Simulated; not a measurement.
## Dielectric response of BaS (110) films

Wanted: ε of rocksalt BaS (110) by finite fields on slabs, and the band edges against the vacuum where run.

Main program and level: unnamed code; plane-wave DFT, PBE, built-in PAW, in the first sound run; inputs show where later runs differ.

**1. Set-up**

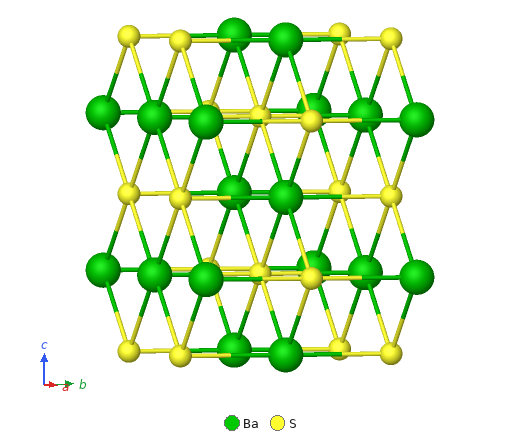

The starting structure, seen from the side, with the c axis up (barium green, sulfur yellow). 2×1×1 cells are drawn. Some periodic images of atoms are drawn too.

The cell holds 10 atoms: 5 Ba and 5 S. Its edges and angles: a = 4.518 Å, b = 6.390 Å, c = 27.037 Å, α = 90.0°, β = 90.0°, γ = 90.0°. It derives from BaS (rocksalt BaS). Vacuum lies along c.

**2. Relaxing the film, 10 atoms, units 5**

The structure is relaxed first, because levels and dipoles at a surface follow the positions of the outer atoms.

Contents of input.yaml:

```yaml
crystal:
  lattice:
    - [4.51841233, 0.0, 0.0]
    - [0.0, 6.39, 0.0]
    - [0.0, 0.0, 27.0368246636]
  atoms:
    - { symbol: Ba, position: [0.5, 0.5, 0.3328793271] }
    - { symbol: S, position: [0.5, 0.0, 0.3328793271] }
    - { symbol: Ba, position: [0.0, 0.0, 0.4164396635] }
    - { symbol: S, position: [0.0, 0.5, 0.4164396635] }
    - { symbol: Ba, position: [0.5, 0.5, 0.5] }
    - { symbol: S, position: [0.5, 0.0, 0.5] }
    - { symbol: Ba, position: [0.0, 0.0, 0.5835603365] }
    - { symbol: S, position: [0.0, 0.5, 0.5835603365] }
    - { symbol: Ba, position: [0.5, 0.5, 0.6671206729] }
    - { symbol: S, position: [0.5, 0.0, 0.6671206729] }
kpoints:
  mp_grid: { grid: [6, 4, 1] }
hamiltonian:
  xc: pbe
scf:
  occupations: { method: fixed }
  convergence: { dr2_threshold: 1.0e-09 }
efield:
  axis: 3
  dipole_correction: true
  ramp_position: 0.97
  ramp_width: 0.06
relax:
  f_tol: 0.003
  max_steps: 100
output:
  write_potential: true
  write_density: true
  volumetric_format: npy
```

Started as:

```bash
$ dft run input.yaml --threads 4 --pin off --max-ram 8192MiB --backend cpu --events-out ev --progress --plain --runs-dir out
```

Numbers of over 12 decimals in the logs are rounded to 6 here.

The program printed:

```text
Engine: dft, aarch64-unknown-linux-gnu
Pseudopotentials: kind: paw
Pseudopotential: Ba, paw, valence charge 10, recommended cutoff 420 eV (normal), Ba.paw
Pseudopotential: S, paw, valence charge 6, recommended cutoff 420 eV (normal), S.paw
Functional definition: PBE
  parameter kappa = 0.804
  parameter beta = 0.066725
  exchange = pbe_x(kappa = kappa, mu = beta*pi^2/3)
  correlation = pbe_c(beta = beta)
Crystal: 10 atoms, lattice volume = 780.625 Å³
Basis set: ecut = 420 eV, 15261 PW (Γ), exchange–correlation on 64×90×384 points (8 copies of the dense FFT grid, shifted against one another)
Bands: 50, of which v1, the nominal top of the filled ones, is band 40 counted from 1 (39 counted from 0)
Symmetry: 4 space group operations
k-points: 12 of 24
Non-local potential: Ba, projectors of the file, l = 0: 3, l = 1: 2, l = 2: 2, l = 3: 2
Non-local potential: S, projectors of the file, l = 0: 2, l = 1: 2, l = 2: 2
PAW form: soft (Blöchl's): semilocal exchange-correlation on the pseudo side does not see the compensation charge
PAW one-centre angular grid: Ba, 194 points (default); XC on 64 Gauss nodes
PAW one-centre angular grid: S, 110 points (default); XC on 64 Gauss nodes
Initial density: superposition of atomic densities (neutral atoms: chi_scale 0, normalization atom), corrected by the library's trained network
Initial wavefunctions: pseudopotential atomic-orbital guess
Functional: x = pbe(κ = 0.804, μ = 0.219515), c = pbe(β = 0.066725)
SCF iter   1: F=—  HF=-34276.740079 eV  |F-HF|=—  |Δ(HF+E_count)|=         —  Δρ=9.51e-4  dr2=2.78e-2  ethr=1.77e-3  p=0.000 e·Å  D=5.43e-14 V/Å  ΔV_dip=-0.00 eV  dr2_dipole=2.65e-12  V_vac-E_F(+/−)=3.69/3.69 eV  ⟨swp⟩=8.5  Hψ=3426  notcnv=0  defer=91
efield: sawtooth ramp at fractional position 0.9700 (set: `efield.ramp_position`, or a place that a band, a saddle search or an elastic batch's reference lends), width 0.0600; the density the first Hamiltonian is built on has a dipole p = 0.000 e·Å; the dipole correction subtracts the counter field D = 5.43e-14 V/Å, which shifts the + side's vacuum level by -0.00 eV against the − side's; the planar-averaged density in the ramp window peaks in size at 3.4e-6 e/Å³
preconditioner: auto → Resta (q_TF=auto, 1.866 Å⁻¹)  ε∞=2.1  [insulator: Δε(μ)=1.633 eV  Ē_g=10.692 eV  n_scr=92 (ndim 8)  ℏωp=11.1 eV  f_vac=0.530  ε∞_Penn≈2.1  vacuum switching on, ρ_ref=8.3e-3 e/Å³]
SCF iter   2: F=—  HF=-34276.737034 eV  |F-HF|=—  |Δ(HF+E_count)|=   3.05e-3  Δρ=4.27e-4  dr2=2.97e-3  ethr=3.47e-5  p=0.000 e·Å  D=2.45e-7 V/Å  ΔV_dip=-0.00 eV  dr2_dipole=9.23e-12  V_vac-E_F(+/−)=3.61/3.61 eV  ⟨swp⟩=5.3  Hψ=1186  notcnv=0  defer=96
density mixer auto → msr1: gapped (density of states about μ 0.08 of a free-electron gas's, 92 screened modes)
SCF iter   3: F=—  HF=-34276.737702 eV  |F-HF|=—  |Δ(HF+E_count)|=   6.68e-4  Δρ=1.77e-4  dr2=5.36e-4  ethr=3.72e-6  p=-0.000 e·Å  D=-3.19e-7 V/Å  ΔV_dip=0.00 eV  dr2_dipole=4.45e-13  V_vac-E_F(+/−)=3.59/3.59 eV  ⟨swp⟩=3.8  Hψ=828  notcnv=0  defer=96
SCF iter   4: F=—  HF=-34276.738166 eV  |F-HF|=—  |Δ(HF+E_count)|=   4.64e-4  Δρ=7.65e-5  dr2=1.57e-4  ethr=6.71e-7  p=-0.000 e·Å  D=-3.50e-7 V/Å  ΔV_dip=0.00 eV  dr2_dipole=4.62e-12  V_vac-E_F(+/−)=3.58/3.58 eV  ⟨swp⟩=3.6  Hψ=985  notcnv=0  defer=96
SCF iter   5: F=—  HF=-34276.738201 eV  |F-HF|=—  |Δ(HF+E_count)|=   3.55e-5  Δρ=2.26e-5  dr2=5.73e-6  ethr=1.97e-7  p=0.000 e·Å  D=9.07e-8 V/Å  ΔV_dip=-0.00 eV  dr2_dipole=1.12e-12  V_vac-E_F(+/−)=3.57/3.57 eV  ⟨swp⟩=2.2  Hψ=747  notcnv=0  defer=96
SCF iter   6: F=—  HF=-34276.738358 eV  |F-HF|=—  |Δ(HF+E_count)|=   1.57e-4  Δρ=6.45e-6  dr2=5.92e-7  ethr=7.17e-9  p=-0.000 e·Å  D=-2.84e-7 V/Å  ΔV_dip=0.00 eV  dr2_dipole=5.32e-12  V_vac-E_F(+/−)=3.57/3.57 eV  ⟨swp⟩=2.1  Hψ=1038  notcnv=0  defer=95
SCF iter   7: F=—  HF=-34276.738359 eV  |F-HF|=—  |Δ(HF+E_count)|=   1.43e-7  Δρ=2.04e-6  dr2=5.29e-8  ethr=7.40e-10  p=0.000 e·Å  D=1.38e-7 V/Å  ΔV_dip=-0.00 eV  dr2_dipole=1.47e-12  V_vac-E_F(+/−)=3.57/3.57 eV  ⟨swp⟩=2.0  Hψ=783  notcnv=0  defer=95
SCF iter   8: F=—  HF=-34276.738359 eV  |F-HF|=—  |Δ(HF+E_count)|=   5.60e-8  Δρ=5.02e-7  dr2=3.41e-9  ethr=6.61e-11  p=-0.000 e·Å  D=-2.01e-7 V/Å  ΔV_dip=0.00 eV  dr2_dipole=2.38e-12  V_vac-E_F(+/−)=3.57/3.57 eV  ⟨swp⟩=2.0  Hψ=965  notcnv=0  defer=95
SCF iter   9: F=-34276.738359 eV  HF=-34276.738359 eV  |F-HF|=3.35e-10  |Δ(HF+E_count)|=   1.53e-9  Δρ=1.69e-7  dr2=3.02e-10  ethr=1.25e-12  p=0.000 e·Å  D=1.30e-7 V/Å  ΔV_dip=-0.00 eV  dr2_dipole=1.13e-12  V_vac-E_F(+/−)=3.57/3.57 eV  ⟨swp⟩=8.8  Hψ=3716  notcnv=0
SCF 1 converged in 9 iterations: F = -34276.738359 eV  dr2 = 3.02e-10
  greatest PAW one-centre occupation: 0.955 electrons in one spin orbital (limit 2), on the Ba atom at site 6 (counted from 0), in its partial waves of l = 0
relax step   1: F+E_penalty+E_count = -34276.73835859 eV  Δ(F+E_penalty+E_count) = +0.000e0 eV  max|allowed force component| = 5.207e-1 eV/Å  Δτ_max = 0.0000 Å  (9 SCF iters, accepted)
Initial density: handed on by an earlier stage of this run
Initial wavefunctions: those handed on with the density
iter 1 solved again at ethr=1.95e-4 eV; its pass at ethr=3.10e-3 eV (dr2=1.56e-1 eV) is discarded
SCF iter   1: F=—  HF=-34276.879226 eV  |F-HF|=—  |Δ(HF+E_count)|=         —  Δρ=2.82e-3  dr2=1.62e-1  ethr=1.95e-4  p=0.000 e·Å  D=1.30e-7 V/Å  ΔV_dip=-0.00 eV  dr2_dipole=2.72e-11  V_vac-E_F(+/−)=3.72/3.72 eV  ⟨swp⟩=2.1  Hψ=2401  notcnv=0  defer=86
efield: sawtooth ramp at fractional position 0.9700 (set: `efield.ramp_position`, or a place that a band, a saddle search or an elastic batch's reference lends), width 0.0600; the density the first Hamiltonian is built on has a dipole p = 0.000 e·Å; the dipole correction subtracts the counter field D = 1.30e-7 V/Å, which shifts the + side's vacuum level by -0.00 eV against the − side's; the planar-averaged density in the ramp window peaks in size at 3.8e-8 e/Å³
preconditioner: auto → Resta (q_TF=auto, 1.866 Å⁻¹)  ε∞=2.1  [insulator: Δε(μ)=1.761 eV  Ē_g=10.642 eV  n_scr=92 (ndim 8)  ℏωp=11.1 eV  f_vac=0.540  ε∞_Penn≈2.1  vacuum switching on, ρ_ref=8.2e-3 e/Å³]
SCF iter   2: F=—  HF=-34276.857371 eV  |F-HF|=—  |Δ(HF+E_count)|=   2.19e-2  Δρ=1.20e-3  dr2=1.31e-2  ethr=1.95e-4  p=-0.000 e·Å  D=-8.23e-7 V/Å  ΔV_dip=0.00 eV  dr2_dipole=7.47e-12  V_vac-E_F(+/−)=3.83/3.83 eV  ⟨swp⟩=4.0  Hψ=807  notcnv=0  defer=95  κ⁻¹=1.0e0(r=1)
density mixer auto → broyden: gapped, where msr1 would fit the directions that read negative (density of states about μ 0.07 of a free-electron gas's, 92 screened modes)
[...]
SCF iter   8: F=—  HF=-34276.902155 eV  |F-HF|=—  |Δ(HF+E_count)|=   6.75e-8  Δρ=7.20e-7  dr2=5.00e-9  ethr=5.60e-11  p=-0.000 e·Å  D=-6.31e-8 V/Å  ΔV_dip=0.00 eV  dr2_dipole=7.65e-14  V_vac-E_F(+/−)=3.73/3.73 eV  ⟨swp⟩=2.0  Hψ=937  notcnv=0  defer=78  κ⁻¹=4.7e-7(r=7)
SCF iter   9: F=-34276.902155 eV  HF=-34276.902155 eV  |F-HF|=7.79e-10  |Δ(HF+E_count)|=   7.48e-9  Δρ=2.68e-7  dr2=6.65e-10  ethr=1.25e-12  p=-0.000 e·Å  D=-1.26e-7 V/Å  ΔV_dip=0.00 eV  dr2_dipole=1.44e-13  V_vac-E_F(+/−)=3.73/3.73 eV  ⟨swp⟩=8.1  Hψ=3694  notcnv=0
SCF 3 converged in 9 iterations: F = -34276.902155 eV  dr2 = 6.65e-10
relax step   3: F+E_penalty+E_count = -34276.90215452 eV  Δ(F+E_penalty+E_count) = -3.080e-2 eV  max|allowed force component| = 1.115e-2 eV/Å  Δτ_max = 0.0639 Å  (9 SCF iters, accepted)
[...]
relax step   4: F+E_penalty+E_count = -34276.90229591 eV  Δ(F+E_penalty+E_count) = -1.414e-4 eV  max|allowed force component| = 4.128e-3 eV/Å  Δτ_max = 0.0093 Å  (7 SCF iters, accepted)
SCF iter   1: F=—  HF=-34276.902152 eV  |F-HF|=—  |Δ(HF+E_count)|=         —  Δρ=3.64e-5  dr2=2.56e-5  ethr=4.21e-7  p=0.000 e·Å  D=5.99e-8 V/Å  ΔV_dip=-0.00 eV  dr2_dipole=2.10e-13  V_vac-E_F(+/−)=3.73/3.73 eV  ⟨swp⟩=3.9  Hψ=1153  notcnv=0  defer=92
efield: sawtooth ramp at fractional position 0.9700 (set: `efield.ramp_position`, or a place that a band, a saddle search or an elastic batch's reference lends), width 0.0600; the density the first Hamiltonian is built on has a dipole p = 0.000 e·Å; the dipole correction subtracts the counter field D = 5.99e-8 V/Å, which shifts the + side's vacuum level by -0.00 eV against the − side's; the planar-averaged density in the ramp window peaks in size at 8.3e-8 e/Å³
preconditioner: auto → Resta (q_TF=auto, 1.866 Å⁻¹)  ε∞=2.1  [insulator: Δε(μ)=1.708 eV  Ē_g=10.475 eV  n_scr=92 (ndim 8)  ℏωp=11.1 eV  f_vac=0.537  ε∞_Penn≈2.1  vacuum switching on, ρ_ref=8.0e-3 e/Å³]
SCF iter   2: F=—  HF=-34276.902159 eV  |F-HF|=—  |Δ(HF+E_count)|=   6.45e-6  Δρ=1.77e-5  dr2=3.29e-6  ethr=3.20e-8  p=-0.000 e·Å  D=-1.77e-8 V/Å  ΔV_dip=0.00 eV  dr2_dipole=2.60e-16  V_vac-E_F(+/−)=3.73/3.73 eV  ⟨swp⟩=2.0  Hψ=813  notcnv=0  defer=78  κ⁻¹=1.0e0(r=1)
density mixer auto → broyden: gapped, where msr1 would fit the directions that read negative (density of states about μ 0.07 of a free-electron gas's, 92 screened modes)
SCF iter   3: F=—  HF=-34276.902308 eV  |F-HF|=—  |Δ(HF+E_count)|=   1.49e-4  Δρ=9.85e-6  dr2=9.64e-7  ethr=4.12e-9  p=-0.000 e·Å  D=-1.26e-8 V/Å  ΔV_dip=0.00 eV  dr2_dipole=1.24e-14  V_vac-E_F(+/−)=3.73/3.73 eV  ⟨swp⟩=2.0  Hψ=724  notcnv=0  defer=50  κ⁻¹=6.2e-2(r=2)
SCF iter   4: F=—  HF=-34276.902308 eV  |F-HF|=—  |Δ(HF+E_count)|=   1.84e-7  Δρ=2.38e-6  dr2=5.14e-8  ethr=1.21e-9  p=0.000 e·Å  D=1.49e-8 V/Å  ΔV_dip=-0.00 eV  dr2_dipole=1.00e-14  V_vac-E_F(+/−)=3.73/3.73 eV  ⟨swp⟩=2.5  Hψ=869  notcnv=0  defer=50  κ⁻¹=5.7e-3(r=3)
SCF iter   5: F=—  HF=-34276.902308 eV  |F-HF|=—  |Δ(HF+E_count)|=   3.06e-8  Δρ=7.43e-7  dr2=4.38e-9  ethr=6.43e-11  p=-0.000 e·Å  D=-6.67e-9 V/Å  ΔV_dip=0.00 eV  dr2_dipole=8.37e-16  V_vac-E_F(+/−)=3.73/3.73 eV  ⟨swp⟩=2.0  Hψ=852  notcnv=0  defer=50  κ⁻¹=3.0e-4(r=4)
SCF iter   6: F=-34276.902308 eV  HF=-34276.902308 eV  |F-HF|=5.60e-10  |Δ(HF+E_count)|=   3.98e-9  Δρ=2.38e-7  dr2=4.03e-10  ethr=1.25e-12  p=-0.000 e·Å  D=-1.20e-9 V/Å  ΔV_dip=0.00 eV  dr2_dipole=1.18e-14  V_vac-E_F(+/−)=3.73/3.73 eV  ⟨swp⟩=7.9  Hψ=3567  notcnv=0
SCF 5 converged in 6 iterations: F = -34276.902308 eV  dr2 = 4.03e-10
relax step   5: F+E_penalty+E_count = -34276.90230832 eV  Δ(F+E_penalty+E_count) = -1.241e-5 eV  max|allowed force component| = 6.974e-5 eV/Å  Δτ_max = 0.0019 Å  (6 SCF iters, accepted)
NSCF: frozen V_eff on 12 k-points
the search or the solves at the SCF's close seem to have found levels that the self-consistency loop had missed (the run counts 1). By its estimate they hold under 1e-12 electrons; where the run keeps them, the occupations were computed again with them
WARN: The output density's exchange-correlation potential varies sharply where the density is thin. Do not read a vacuum level from v_tot or v_xc, or from such a field of the output density. On a cell that repeats whose density bears no net charge and no dipole along the vacuum's axis use v_es (v_loc + v_h of the components); under efield.dipole_correction with no amplitude use v_es + v_field, which holds any externa [...]
SCF converged after 6 iterations
Stability not checked: this state was not tested for a lower state beside it, because the mixer in use, unlike msr1, does not test its closes by its own steps (another_mixer; see scf.mixing.algorithm and scf.lower_state_search)
Free energy (F): -34276.902308 eV
Harris-Foulkes:  -34276.902308 eV  (|F-HF|=5.60e-10)
Internal energy: -34276.902308 eV  (E = F + TS)
E sigma→0 (E₀):  -34276.902308 eV
Fermi energy:    0.533268 eV
Dipole field:    D = 0.000000 V/Å  (p = 0.000000 e·Å, saw-weighted, corrected)
Work function:   Φ+ = 3.7323 eV   Φ− = 3.7323 eV
Levels:          The Fermi level and band energies are counted from a zero that moves with the ramp; work functions are not
--- Per-component energies (eV) ---
  E_band       = -731.869706
  E_kinetic    = 1377.833949
  E_local      = -33424.125281  (includes V_loc(G=0)·N_el)
  E_nonlocal   = 425.912758
  E_hartree    = 16106.592217
  E_xc         = -1330.786315
  E_vxc        = -1121.253193  (∫ρ·V_xc dr)
  E_paw        = -29130.450116  (= ΣΔE_a)
  E_vpaw       = -203.421722  (= ΣTr[D̂ρ^β])
  E_aug_tail   = -0.000001  (compensation charges beyond the density's cutoff)
  E_efield     = 0.000000  (sawtooth field / dipole correction)
  E_vefield    = 0.000000  (∫n·V_field dr)
  E_ewald      = 11698.120479
  E_smearing   = -0.000000  (= −TS)
  E_closure    = -0.000000  (closes the sum)
  Σ components = -34276.902308   (vs F -34276.902308, Δ=0.00e0)
--- Forces (eV/Å), atoms counted from 1 ---
  atom   1  Ba     0.00000000     0.00000000     0.00004781
  atom   2  S      0.00000000     0.00000000    -0.00002594
  atom   3  Ba     0.00000000     0.00000000     0.00006973
  atom   4  S      0.00000000     0.00000000    -0.00002910
  atom   5  Ba     0.00000000     0.00000000     0.00000007
  atom   6  S      0.00000000     0.00000000    -0.00000011
  atom   7  Ba     0.00000000     0.00000000    -0.00006966
  atom   8  S      0.00000000     0.00000000     0.00002902
  atom   9  Ba     0.00000000     0.00000000    -0.00004784
  atom  10  S      0.00000000     0.00000000     0.00002592
  max |Σ_I F_I| component: 1.04e-7 eV/Å
--- Band table (eV; the first three rows and the last of 12) ---
  k-point 0: bands = [... 36 lower, 0.1711, 0.2777, 0.3240, 0.5333, 2.2411, 2.5988, 2.8279, 3.1943, ... 6 higher]
  k-point 1: bands = [... 36 lower, -0.1736, 0.2207, 0.2663, 0.4710, 2.3238, 2.7675, 2.9378, 3.2444, ... 6 higher]
  k-point 2: bands = [... 36 lower, -0.2208, 0.1652, 0.2122, 0.4141, 2.4251, 2.9396, 3.0590, 3.3123, ... 6 higher]
  k-point 11: bands = [... 36 lower, -0.2446, -0.0727, 0.0887, 0.1302, 3.5438, 3.5568, 4.0732, 4.1190, ... 6 higher]
--- Relaxed structure (5 steps of the walk, 5 accepted, 0 SCFs on fresh bases) ---
  F+E_penalty+E_count = -34276.90230832 eV   max|allowed force component| = 6.974e-5 eV/Å
  atoms:
    - { symbol: Ba, position: [0.5, 0.5, 0.336435] }
    - { symbol: S, position: [0.5, 0.0, 0.335585] }
    - { symbol: Ba, position: [0.0, 0.0, 0.413078] }
    - { symbol: S, position: [0.0, 0.5, 0.413040] }
    - { symbol: Ba, position: [0.5, 0.5, 0.500000] }
    - { symbol: S, position: [0.5, 0.0, 0.500000] }
    - { symbol: Ba, position: [0.0, 0.0, 0.586922] }
    - { symbol: S, position: [0.0, 0.5, 0.586960] }
    - { symbol: Ba, position: [0.5, 0.5, 0.663565] }
    - { symbol: S, position: [0.5, 0.0, 0.664415] }
```

It took 58 s on 4 threads of Arm Neoverse V1, shared host; peak memory 1.3 GiB.

Relaxation path:

```csv
step,energy less that of the first step (eV),largest force component (eV/Å)
1,0.0000,0.5207
2,-0.1330,0.2329
3,-0.1638,0.0111
4,-0.1639,0.0041
5,-0.1639,0.0001
```

The run keeps the 4 symmetry operations that it works with, so distortions that break them were not tested.

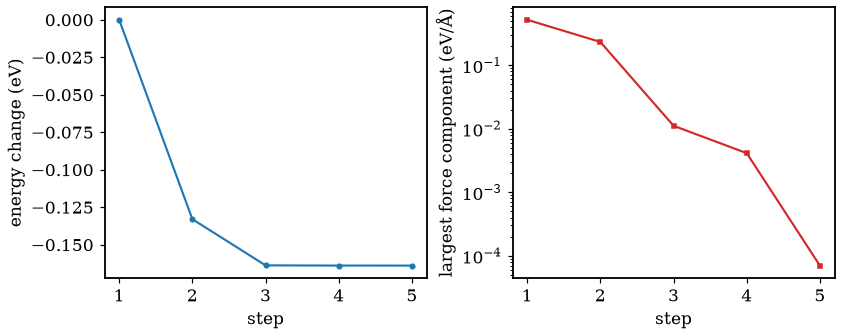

Energy and largest force along the relaxation.

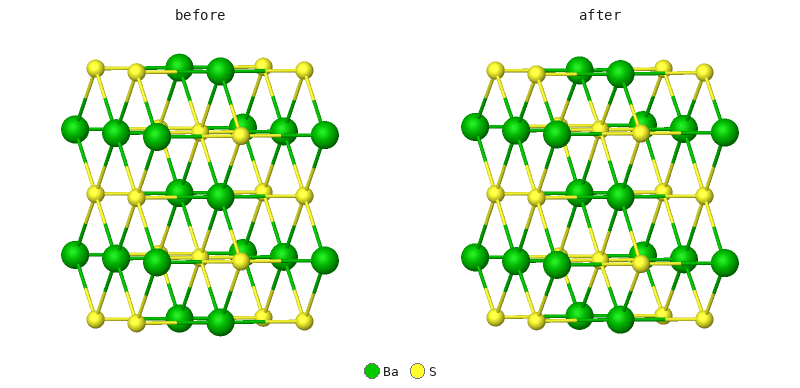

Before and after, at one scale.

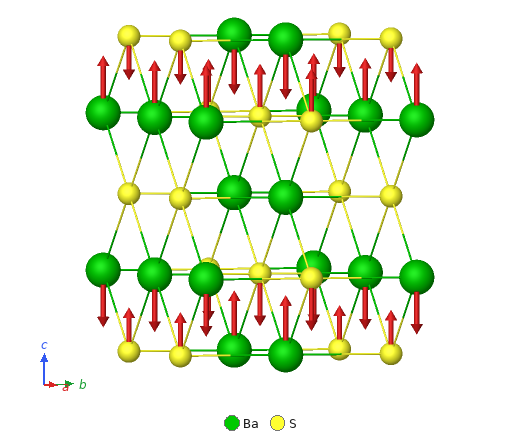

Displacements in the relaxation, exaggerated; the longest in the cell stands for 0.10 Å. 2×1×1 cells are drawn. Some periodic images of atoms are drawn too.

The atoms that moved most (Å):

```csv
atom,dx,dy,dz,length
Ba1,0.000,0.000,0.096,0.096
Ba9,0.000,0.000,-0.096,0.096
S8,0.000,0.000,0.092,0.092
S4,0.000,0.000,-0.092,0.092
Ba7,0.000,0.000,0.091,0.091
Ba3,0.000,0.000,-0.091,0.091
S10,0.000,0.000,-0.073,0.073
S2,0.000,0.000,0.073,0.073
```

The relaxed structure:

```cif
data_structure
_symmetry_space_group_name_H-M 'P 1'
_symmetry_Int_Tables_number 1
_cell_length_a 4.5184
_cell_length_b 6.3900
_cell_length_c 27.0368
_cell_angle_alpha 90.000
_cell_angle_beta 90.000
_cell_angle_gamma 90.000
_cell_volume 780.62
loop_
_atom_site_label
_atom_site_type_symbol
_atom_site_fract_x
_atom_site_fract_y
_atom_site_fract_z
_atom_site_occupancy
Ba1 Ba 0.50000 0.50000 0.33643 1
S2 S 0.50000 0.00000 0.33558 1
Ba3 Ba 0.00000 0.00000 0.41308 1
S4 S 0.00000 0.50000 0.41304 1
Ba5 Ba 0.50000 0.50000 0.50000 1
S6 S 0.50000 0.00000 0.50000 1
Ba7 Ba 0.00000 0.00000 0.58692 1
S8 S 0.00000 0.50000 0.58696 1
Ba9 Ba 0.50000 0.50000 0.66357 1
S10 S 0.50000 0.00000 0.66442 1
```

Numbers from this step:

| Item | Value |
| --- | --- |
| gap on the k-mesh | 1.708 eV |
| dipole along the normal | 3.14e-7 e·Å |
| ionisation energy, upper face | 3.732 eV |
| electron affinity, upper face | 2.024 eV |

Running mean over 2.259 Å of the planar mean; the ramp of the sawtooth is left out. The electron's electrostatic potential energy less the highest filled level by z:

```csv
z (Å),electron's electrostatic potential energy less the highest filled level (eV)
4,3.73
6,3.70
8,0.321
10,-3.29
12,-2.36
14,-2.50
16,-2.82
18,-2.51
20,3.27
22,3.73
```

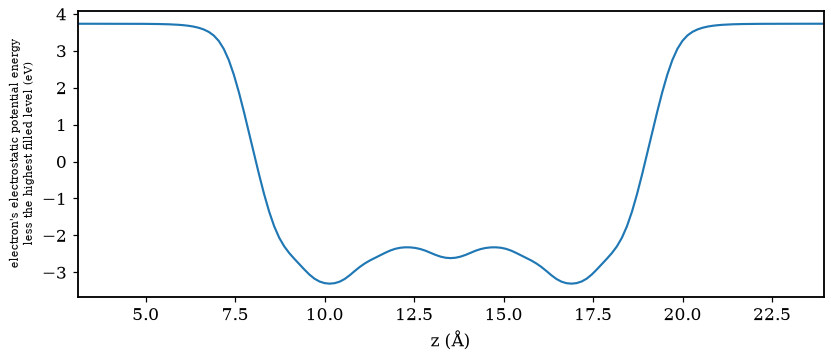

Electron's electrostatic potential energy less the highest filled level, plotted against z.

The relaxation took 5 steps and lowered the energy by 0.16 eV; the largest force on the free atoms ends at 7.0e-5 eV/Å.

The gap is 1.71 eV, with the valence edge 3.73 eV and the conduction edge 2.02 eV under the upper vacuum level.

[end of part 1 of 5]

[Logs are printed without paths, hosts, clocks, repeated set-up lines and the standing remarks that a program may print on its own settings, such as how far it seeks lower states.]

[Hosts, paths, dates, database ids (printed as entryN), source tags and the programs' standing remarks are cut or masked in the printed files.]

[Maps of the electrostatic potential energy from the program leave out the sawtooth potential of an applied field or a dipole correction, so their vacuum need not be flat; planar profiles and work functions include it.]
